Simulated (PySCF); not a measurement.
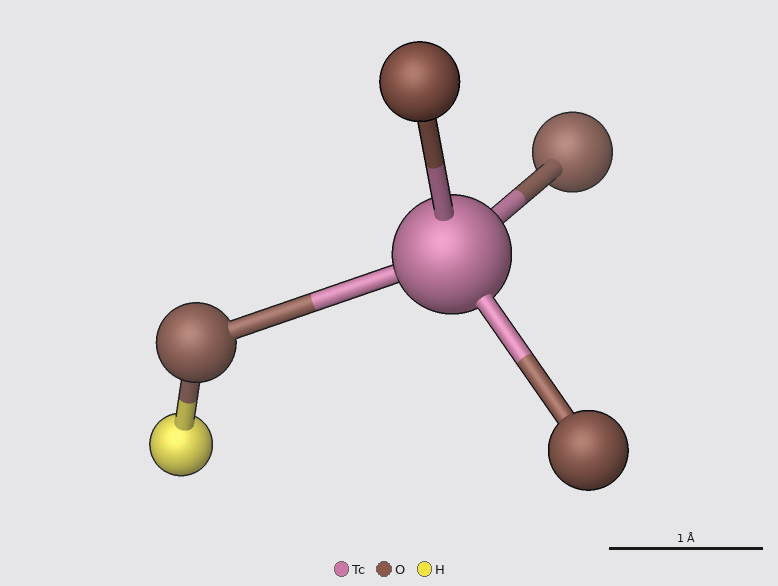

Every bond is drawn as one stick, whatever its order.

The species is neutral and a spin singlet. Computed geometry: PBE0/def2-SVP with core potentials optimisation.

Describe the molecule.

The molecule is HO₄Tc. The point group is Cs. Coordination: 1 Tc tetrahedral; 1 O bent.

More results for the same structure follow; atom numbers are the same in all pictures, views and colours differ.

## Electronic properties

Properties computed with RKS-based PBE0, Tc def2-SVP with ECP28, O def2-SVP, H def2-SVP; scalar-relativistic core potentials; density fitting (PySCF 2.14.0).

Give the HOMO energy (Kohn–Sham orbital) at this level.

−9.84 eV.

Give the harmonic zero-point energy at this level.

61.3 kJ/mol.

Estimate the mean static polarisability.

40.8 bohr³.

Estimate the dipole moment.

2.88 D.

## Bond orders

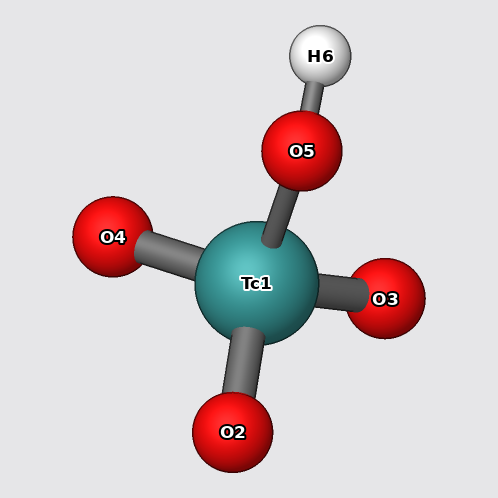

The thickness of each stick grows with its Mayer bond order. Method: PBE0/def2-SVP, core potentials on Tc (PySCF 2.14.0).

Which bond has the lowest Mayer bond order?

O5–H6, 0.92, at 0.968 Å.

List the Mayer bond orders of Tc1–O2, Tc1–O3, Tc1–O5, O5–H6 (one bond of each equivalent set).

| bond | Mayer order | length (Å) |
| --- | --- | --- |
| Tc1–O2 | 1.87 | 1.661 |
| Tc1–O3 | 1.88 | 1.663 |
| Tc1–O5 | 1.06 | 1.845 |
| O5–H6 | 0.92 | 0.968 |

## Thermal motion

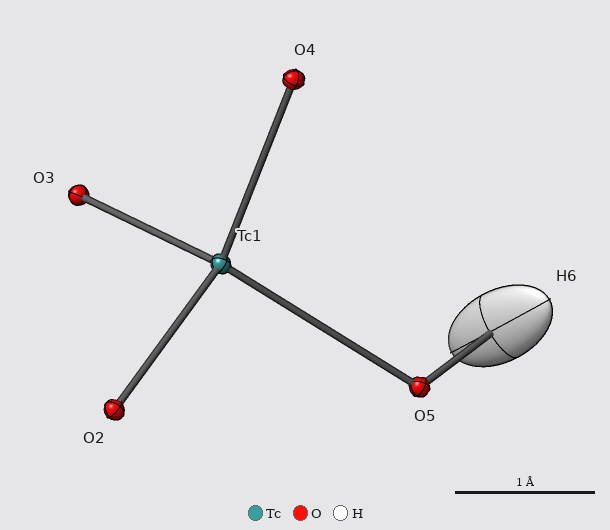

Displacement ellipsoids at the 50 % level, from the internal vibrations of the free molecule (harmonic, no overall translation or rotation; no half-axis is drawn under 0.075 Å). Vibrations computed with RKS-based PBE0, Tc def2-SVP with ECP28, O def2-SVP, H def2-SVP; scalar-relativistic core potentials; density fitting (PySCF 2.14.0). Temperature: 200 K.

List U_eq and the three principal root-mean-square amplitudes for each kind of atom.

```
  atom  U_eq (Å²)   rms amplitudes (Å)
   Tc1    0.00017  0.013, 0.013, 0.013
    O2     0.0018  0.032, 0.043, 0.051
O3, O4     0.0019  0.032, 0.042, 0.053
    O5     0.0021  0.038, 0.048, 0.050
    H6     0.0633  0.077, 0.167, 0.395
```

The search tried a few shapes and spins; others may lie lower.

The PySCF run behind this (6 atoms in its input) took 94 s (wall time) on 2 threads of Arm Neoverse V2. The host was shared with other jobs, which can slow a run.
